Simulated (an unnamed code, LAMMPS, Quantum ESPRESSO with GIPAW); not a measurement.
# Melt-quench, DFT and GIPAW on a model phosphosilicate glass, part 2 of 3

LAMMPS, the unnamed code and Quantum ESPRESSO with GIPAW; PBE.

So far: A classical quench; Relaxation by DFT.

## 2. Relaxation by DFT (continued)

Level of this step: DFT, PBE, plane waves, PAW, scalar-relativistic, relaxation; PAW set soft_1 (unnamed code).

Relaxation path (22 of 25):

| step | energy less that of the first step (eV) | largest force component (eV/Å) | pressure (GPa) | volume (Å³) |
| --- | --- | --- | --- | --- |
| 1 | 0.0000 | 4.3666 | 6.76 | 371.79 |
| 2 | -1.7577 | 2.1052 | 3.96 | 372.65 |
| 3 | -2.8398 | 0.9601 | 0.56 | 378.19 |
| 4 | -3.2281 | 0.8814 | 0.11 | 378.50 |
| 6 | -3.6800 | 0.4793 | -0.15 | 376.32 |
| 7 | -3.7257 | 0.4437 | 0.04 | 375.17 |
| 8 | -3.7768 | 0.2033 | 0.04 | 373.65 |
| 9 | -3.8114 | 0.0965 | -0.04 | 373.00 |
| 10 | -3.8410 | 0.1386 | -0.05 | 372.85 |
| 11 | -3.8811 | 0.0845 | 0.01 | 372.92 |
| 12 | -3.8970 | 0.1381 | -0.04 | 372.56 |
| 14 | -3.9387 | 0.3121 | 0.05 | 370.98 |
| 15 | -3.9473 | 0.1629 | 0.16 | 370.86 |
| 16 | -3.9439 | 0.1016 | -0.08 | 372.26 |
| 17 | -3.9531 | 0.0481 | 0.04 | 371.31 |
| 18 | -3.9540 | 0.0401 | -0.05 | 371.62 |
| 19 | -3.9547 | 0.0300 | 0.04 | 371.34 |
| 20* | -4.0877 | 0.0307 | 0.53 | 371.34 |
| 22 | -4.1080 | 0.1008 | -0.08 | 377.13 |
| 23 | -4.1119 | 0.0448 | 0.05 | 376.69 |
| 24 | -4.1117 | 0.0214 | 0.00 | 377.06 |
| 25* | -4.1261 | 0.0210 | 0.06 | 377.06 |

Relaxation steps marked * repeat the geometry before them on a plane-wave basis chosen anew for their cell, so energy and pressure can jump there. Other such steps can lie between the rows shown. Relaxation step 16 was tried and not accepted.

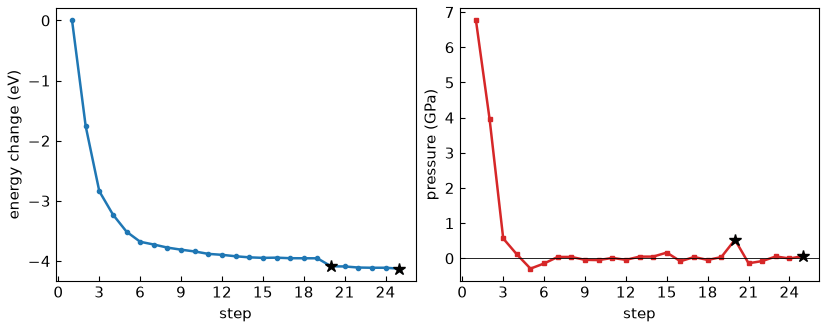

Energy and pressure along the relaxation. Stars mark steps on a basis chosen anew.

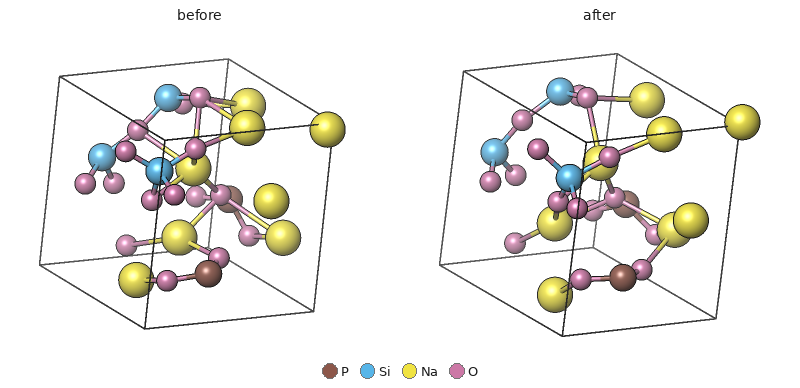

The structure before and after the relaxation, drawn at the same scale. Bonds to atoms that aren't drawn are left out.

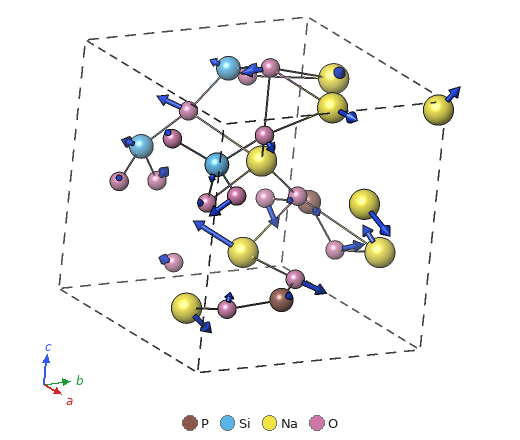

Displacements in the relaxation, exaggerated, measured against the changing cell; the longest in the cell stands for 1.10 Å. Bonds to atoms that aren't drawn are left out.

| cell as run | before | after | change |
| --- | --- | --- | --- |
| a (Å) | 7.191 | 8.033 | +11.7 % |
| b (Å) | 7.191 | 6.390 | -11.1 % |
| c (Å) | 7.191 | 7.368 | +2.5 % |
| α (°) | 90.00 | 87.38 | -2.9 % |
| β (°) | 90.00 | 90.20 | +0.2 % |
| γ (°) | 90.00 | 86.38 | -4.0 % |
| volume (Å³/atom) | 13.28 | 13.47 | +1.4 % |

The atoms that moved most (Å, as changes of fractional coordinates times the final cell):

| atom | dx | dy | dz | length |
| --- | --- | --- | --- | --- |
| Na10 | -0.787 | -0.655 | 0.414 | 1.104 |
| Na6 | 0.844 | 0.054 | -0.322 | 0.904 |
| Na9 | 0.685 | 0.058 | 0.002 | 0.687 |
| O25 | 0.274 | 0.547 | -0.234 | 0.655 |
| O15 | -0.451 | -0.430 | 0.176 | 0.647 |
| Na12 | 0.107 | 0.465 | -0.430 | 0.642 |
| O18 | -0.242 | -0.397 | -0.436 | 0.638 |
| O16 | 0.314 | 0.125 | -0.479 | 0.587 |

Final coordinates:

```
P Si Na O
1.0
     8.03008    0.22487   -0.01567
     0.22487    6.38413    0.15707
    -0.01567    0.15707    7.36632
P Si Na O
2 3 8 15
Direct
  0.92409 0.41822 0.23644
  0.29107 0.92700 0.33690
  0.16968 0.50743 0.91134
  0.06519 0.21450 0.58668
  0.70406 0.17692 0.69216
  0.00602 0.74886 0.53192
  0.65859 0.95204 0.33793
  0.50269 0.54306 0.66241
  0.79179 0.68806 0.90382
  0.36184 0.41264 0.31099
  0.37855 0.90466 0.90801
  0.58674 0.27710 0.03715
  0.99200 0.02025 0.00938
  0.36561 0.52033 0.95025
  0.13912 0.30685 0.77086
  0.13424 0.84978 0.25360
  0.07326 0.72078 0.83629
  0.90295 0.07811 0.61689
  0.40474 0.74984 0.42873
  0.02001 0.41180 0.43374
  0.64892 0.99171 0.83731
  0.83489 0.21982 0.21251
  0.08216 0.40888 0.10601
  0.58181 0.22654 0.51979
  0.82114 0.62528 0.22118
  0.22440 0.07294 0.50580
  0.38922 0.06516 0.20343
  0.74175 0.38949 0.79391
```

## 3. Electric field gradients

Nuclei with spin above ½ feel the field gradient, which sets the width and offset of their lines. It is a ground-state property, so one SCF run gives it.

This step: DFT, PBE, plane waves, PAW, scalar-relativistic, field gradients; PAW set soft_1, on the relaxed atoms.

input.yaml reads:

```yaml
crystal:
  lattice:
    - [8.03008118, 0.22486884, -0.01567159]
    - [0.22486884, 6.38413389, 0.15707145]
    - [-0.01567159, 0.15707145, 7.36632226]
  atoms:
    - { symbol: P, position: [0.92408753, 0.41822386, 0.23644478] }
    - { symbol: P, position: [0.29107236, 0.9269961, 0.33690388] }
[... 20 atom lines left out ...]
    - { symbol: O, position: [0.08215762, 0.4088812, 0.10600723] }
    - { symbol: O, position: [0.58180848, 0.22653865, 0.51979313] }
    - { symbol: O, position: [0.82114046, 0.62527943, 0.22117654] }
    - { symbol: O, position: [0.22440425, 0.07294321, 0.5057993] }
    - { symbol: O, position: [0.38922268, 1.06516325, 0.20343326] }
    - { symbol: O, position: [0.74175167, 0.38949126, 0.79390917] }
  symmetry: { detect: false }
kpoints:
  mp_grid: { grid: [2, 2, 2] }
scf:
  occupations: { method: fixed }
hamiltonian:
  xc: pbe
  pseudopotentials: { kind: paw, frozen_core: stored, paw: { folder: soft_1 } }
output:
  forces: true
  stress: true
  efg: { quadrupole_moments_barn: { Na: 0.104, O: -0.02558 } }
  write_density: true
  write_potential: true
  elf: true
  volumetric_format: npy
```

Launch:

```console
dft run input.yaml --threads 4 --pin off --max-ram 14336MiB --backend cpu --events-out ev --progress --plain --runs-dir out
```

Numbers of over 12 decimals in the logs are rounded to 6 here.

The program printed:

```text
[... set-up, SCF cycles and energies left out ...]
--- PAW observables at the nuclei: V_zz in 10²¹ V/m², potentials from the cell's mean, atoms counted from 1 ---
  atom   1  P  V_zz =    -6.250552   η = 0.6240   by run symmetry: not_imposed
            electrostatic potential = -1486.618869 V   contact ρ = none
  atom   2  P  V_zz =    +6.758540   η = 0.2777   by run symmetry: not_imposed
            electrostatic potential = -1487.455784 V   contact ρ = none
  atom   3  Si V_zz =    -5.527079   η = 0.6264   by run symmetry: not_imposed
            electrostatic potential = -1354.665267 V   contact ρ = none
  atom   4  Si V_zz =    -2.168769   η = 0.9925   by run symmetry: not_imposed
            electrostatic potential = -1353.293926 V   contact ρ = none
  atom   5  Si V_zz =    +5.412576   η = 0.2586   by run symmetry: not_imposed
            electrostatic potential = -1356.150625 V   contact ρ = none
  atom   6  Na V_zz =    +2.066644   η = 0.6615   by run symmetry: not_imposed   C_q = +5.1970 MHz
            electrostatic potential = -976.750210 V   contact ρ = none
  atom   7  Na V_zz =    +1.542572   η = 0.6331   by run symmetry: not_imposed   C_q = +3.8791 MHz
            electrostatic potential = -976.769423 V   contact ρ = none
  atom   8  Na V_zz =    +1.897666   η = 0.8452   by run symmetry: not_imposed   C_q = +4.7721 MHz
            electrostatic potential = -977.240538 V   contact ρ = none
  atom   9  Na V_zz =    -1.631431   η = 0.3764   by run symmetry: not_imposed   C_q = -4.1026 MHz
            electrostatic potential = -977.616132 V   contact ρ = none
  atom  10  Na V_zz =    +1.707692   η = 0.6805   by run symmetry: not_imposed   C_q = +4.2943 MHz
            electrostatic potential = -976.436367 V   contact ρ = none
  atom  11  Na V_zz =    -1.298978   η = 0.5682   by run symmetry: not_imposed   C_q = -3.2666 MHz
            electrostatic potential = -976.476441 V   contact ρ = none
  atom  12  Na V_zz =    +1.102975   η = 0.5363   by run symmetry: not_imposed   C_q = +2.7737 MHz
            electrostatic potential = -977.219979 V   contact ρ = none
  atom  13  Na V_zz =    +1.846086   η = 0.5564   by run symmetry: not_imposed   C_q = +4.6424 MHz
            electrostatic potential = -976.693080 V   contact ρ = none
  atom  14  O  V_zz =    +4.800881   η = 0.3713   by run symmetry: not_imposed   C_q = -2.9694 MHz
            electrostatic potential = -619.851734 V   contact ρ = none
  atom  15  O  V_zz =   +10.045571   η = 0.3488   by run symmetry: not_imposed   C_q = -6.2134 MHz
            electrostatic potential = -618.009882 V   contact ρ = none
  atom  16  O  V_zz =    +7.972610   η = 0.1432   by run symmetry: not_imposed   C_q = -4.9312 MHz
            electrostatic potential = -619.673656 V   contact ρ = none
  atom  17  O  V_zz =    +4.520681   η = 0.1324   by run symmetry: not_imposed   C_q = -2.7961 MHz
            electrostatic potential = -619.925610 V   contact ρ = none
  atom  18  O  V_zz =    +8.242306   η = 0.5111   by run symmetry: not_imposed   C_q = -5.0980 MHz
            electrostatic potential = -618.417370 V   contact ρ = none
  atom  19  O  V_zz =    +8.858089   η = 0.0171   by run symmetry: not_imposed   C_q = -5.4789 MHz
            electrostatic potential = -619.273103 V   contact ρ = none
  atom  20  O  V_zz =   +11.721349   η = 0.3760   by run symmetry: not_imposed   C_q = -7.2499 MHz
            electrostatic potential = -617.332803 V   contact ρ = none
  atom  21  O  V_zz =    +4.688933   η = 0.1104   by run symmetry: not_imposed   C_q = -2.9002 MHz
            electrostatic potential = -620.334108 V   contact ρ = none
  atom  22  O  V_zz =    +9.425922   η = 0.1784   by run symmetry: not_imposed   C_q = -5.8301 MHz
            electrostatic potential = -619.110717 V   contact ρ = none
  atom  23  O  V_zz =   +12.647278   η = 0.2666   by run symmetry: not_imposed   C_q = -7.8226 MHz
            electrostatic potential = -617.832291 V   contact ρ = none
  atom  24  O  V_zz =    +5.366731   η = 0.5045   by run symmetry: not_imposed   C_q = -3.3194 MHz
            electrostatic potential = -620.914263 V   contact ρ = none
  atom  25  O  V_zz =    +9.186026   η = 0.3037   by run symmetry: not_imposed   C_q = -5.6818 MHz
            electrostatic potential = -618.947425 V   contact ρ = none
  atom  26  O  V_zz =   +12.525916   η = 0.0386   by run symmetry: not_imposed   C_q = -7.7476 MHz
            electrostatic potential = -617.853009 V   contact ρ = none
  atom  27  O  V_zz =    +9.295601   η = 0.2423   by run symmetry: not_imposed   C_q = -5.7495 MHz
            electrostatic potential = -619.187830 V   contact ρ = none
  atom  28  O  V_zz =    +4.670939   η = 0.2690   by run symmetry: not_imposed   C_q = -2.8891 MHz
            electrostatic potential = -620.698316 V   contact ρ = none
--- Band table (eV; the first three rows and the last of 8) ---
[...]
```

The job ended after 12 s (4 threads of Arm Neoverse V1, shared host; peak memory 1.2 GiB).

The largest coupling is 7.8 MHz, on O23 (bridging P-O-Si).

## 4. The SCF step for GIPAW

gipaw.x reads the ground state of pw.x, so the SCF is repeated there with files that carry the core reconstruction and a tight threshold.

A patched development version of Quantum ESPRESSO. The PAW files were made with ld1.x from the pslibrary 1.0.0 recipes, with GIPAW reconstruction switched on.

run_scf.py reads:

```
from ase import Atoms
from ase.calculators.espresso import Espresso, EspressoProfile

atoms = Atoms(
    ['P', 'P', 'Si', 'Si', 'Si', 'Na', 'Na', 'Na', 'Na', 'Na', 'Na', 'Na', 'Na', 'O', 'O', 'O', 'O', 'O', 'O', 'O', 'O', 'O', 'O', 'O', 'O', 'O', 'O', 'O'],
    cell=[
        [8.03008118, 0.22486884, -0.01567159],
        [0.22486884, 6.38413389, 0.15707145],
        [-0.01567159, 0.15707145, 7.36632226],
    ],
    scaled_positions=[
        [0.92408753, 0.41822386, 0.23644478],
        [0.29107236, 0.92699610, 0.33690388],
        [0.16968369, 0.50742539, 0.91134232],
        [0.06518651, 0.21449846, 0.58668215],
        [0.70405920, 0.17692075, 0.69216018],
        [1.00601571, 0.74886041, 0.53191532],
        [0.65859360, 0.95204451, 0.33793186],
        [0.50269266, 0.54305965, 0.66240621],
        [0.79178664, 0.68805838, 0.90382105],
        [0.36183832, 0.41264433, 0.31099449],
        [0.37855425, 0.90465858, 0.90801364],
        [0.58674060, 0.27709544, 0.03714627],
        [0.99199593, 1.02024548, 1.00937513],
        [0.36561330, 0.52032806, 0.95024846],
        [0.13911859, 0.30685380, 0.77085608],
        [0.13423735, 0.84977568, 0.25359941],
        [0.07326248, 0.72078249, 0.83628792],
        [0.90295351, 0.07811049, 0.61689499],
        [0.40473816, 0.74983951, 0.42873100],
        [0.02000744, 0.41179617, 0.43374045],
        [0.64892201, -0.00828501, 0.83731213],
        [0.83488999, 0.21982044, 0.21251465],
        [0.08215762, 0.40888120, 0.10600723],
        [0.58180848, 0.22653865, 0.51979313],
        [0.82114046, 0.62527943, 0.22117654],
        [0.22440425, 0.07294321, 0.50579930],
        [0.38922268, 1.06516325, 0.20343326],
        [0.74175167, 0.38949126, 0.79390917],
    ],
    pbc=True,
)
atoms.calc = Espresso(
    profile=EspressoProfile(command='mpirun -np 4 pw.x -nk 2', pseudo_dir='./'),
    pseudopotentials={
        'P': 'P.pbe-n-kjpaw_psl.1.0.0-gipaw.UPF',
        'Si': 'Si.pbe-n-kjpaw_psl.1.0.0-gipaw.UPF',
        'Na': 'Na.pbe-spn-kjpaw_psl.1.0.0-gipaw.UPF',
        'O': 'O.pbe-n-kjpaw_psl.1.0.0-gipaw.UPF',
    },
    input_data={
        'control': {'calculation': 'scf', 'prefix': 'x', 'outdir': './tmp/'},
        'system': {'ecutwfc': 70, 'ecutrho': 420, 'nbnd': 92, 'nosym': True},
        'electrons': {'conv_thr': 1.0e-09, 'mixing_beta': 0.7, 'electron_maxstep': 100},
    },
    kpts=(2, 2, 2),
    koffset=(1, 1, 1),
)
print('energy', atoms.get_potential_energy(), 'eV')
```

Launch:

```console
python run_scf.py
```

The program printed:

```text
Warning: card &CELL ignored
Warning: card &FCP ignored
Warning: card &RISM ignored

     bravais-lattice index     =            0
     lattice parameter (alat)  =      15.1806  a.u.
     unit-cell volume          =    2544.5410 (a.u.)^3
     number of atoms/cell      =           28
     number of atomic types    =            4
     number of electrons       =       184.00
     number of Kohn-Sham states=           92
     kinetic-energy cutoff     =      70.0000  Ry
     charge density cutoff     =     420.0000  Ry
     scf convergence threshold =      1.0E-09
     mixing beta               =       0.7000
     number of iterations used =            8  plain     mixing
     Exchange-correlation= SLA-PW-PBX-PBC
                           (   1   4   3   4   0   0   0)
[...]
P                 5.00    30.97376     P ( 1.00)
     Si                4.00    28.08500     Si( 1.00)
     Na                9.00    22.98977     Na( 1.00)
     O                 6.00    15.99900     O ( 1.00)

     No symmetry found
[...]
number of k points=     4
[...]
Dense  grid:   369953 G-vectors     FFT dimensions: ( 100,  80,  96)

     Smooth grid:   201281 G-vectors     FFT dimensions: (  81,  72,  75)

     Check: negative core charge=   -0.000001

     Initial potential from superposition of free atoms

     starting charge     183.9477, renormalised to     184.0000
     Starting wfcs are  120 randomized atomic wfcs

     Self-consistent Calculation

     iteration #  1     ecut=    70.00 Ry     beta= 0.70
     Davidson diagonalization with overlap
     ethr =  1.00E-02,  avg # of iterations =  2.0

     total energy              =   -1747.30149975 Ry
     estimated scf accuracy    <       8.30983183 Ry

     iteration #  2     ecut=    70.00 Ry     beta= 0.70
     Davidson diagonalization with overlap
     ethr =  4.52E-03,  avg # of iterations =  6.0

     total energy              =   -1751.50960306 Ry
     estimated scf accuracy    <       8.31595549 Ry

     iteration #  3     ecut=    70.00 Ry     beta= 0.70
     Davidson diagonalization with overlap
     ethr =  4.52E-03,  avg # of iterations =  2.0

     total energy              =   -1750.70135437 Ry
     estimated scf accuracy    <       2.08558499 Ry

     iteration #  4     ecut=    70.00 Ry     beta= 0.70
     Davidson diagonalization with overlap
     ethr =  1.13E-03,  avg # of iterations =  6.0

     total energy              =   -1752.63039765 Ry
     estimated scf accuracy    <       1.64292037 Ry

     iteration #  5     ecut=    70.00 Ry     beta= 0.70
     Davidson diagonalization with overlap
     ethr =  8.93E-04,  avg # of iterations =  1.0

     total energy              =   -1752.17374909 Ry
     estimated scf accuracy    <       0.75236199 Ry

     iteration #  6     ecut=    70.00 Ry     beta= 0.70
     Davidson diagonalization with overlap
     ethr =  4.09E-04,  avg # of iterations =  7.0

     total energy              =   -1752.52852454 Ry
     estimated scf accuracy    <       0.39958943 Ry

[...]
total energy              =   -1752.61820488 Ry
[...]
iteration # 38     ecut=    70.00 Ry     beta= 0.70
     Davidson diagonalization with overlap
     ethr =  9.49E-13,  avg # of iterations = 10.0

     total energy              =   -1752.61820489 Ry
     estimated scf accuracy    <          9.6E-09 Ry

     iteration # 39     ecut=    70.00 Ry     beta= 0.70
     Davidson diagonalization with overlap
     ethr =  9.49E-13,  avg # of iterations =  2.5

     total energy              =   -1752.61820489 Ry
     estimated scf accuracy    <          5.4E-09 Ry

     iteration # 40     ecut=    70.00 Ry     beta= 0.70
     Davidson diagonalization with overlap
     ethr =  9.49E-13,  avg # of iterations =  6.0

     End of self-consistent calculation
     [one-electron energies left out]

!    total energy              =   -1752.61820489 Ry
     total all-electron energy =     -7967.633444 Ry
     estimated scf accuracy    <          1.7E-10 Ry

     The total energy is the sum of the following terms:
     one-electron contribution =    -810.65964059 Ry
     hartree contribution      =     501.71558975 Ry
     xc contribution           =    -259.83224525 Ry
     ewald contribution        =    -728.22519995 Ry
     one-center paw contrib.   =    -455.61670886 Ry

     convergence has been achieved in  40 iterations
[...]
JOB DONE.
```

(Continued in part 3 of 3.)

[Banner, clock, file and message-heading lines were taken out of the pw.x and gipaw.x logs.]

[Logs are printed without paths, hosts, clocks, repeated set-up lines and the standing remarks that a program may print on its own settings, such as how far it seeks lower states.]

[Hosts, paths, dates, database ids (printed as entryN), source tags and the programs' standing remarks are cut or masked in the printed files.]

[Where a shifted k mesh is named, it is that of the shielding runs; field gradients and relaxations by the unnamed code can have run on the unshifted mesh.]

[This study's Quantum ESPRESSO runs used a patched development version (8.0dev).]
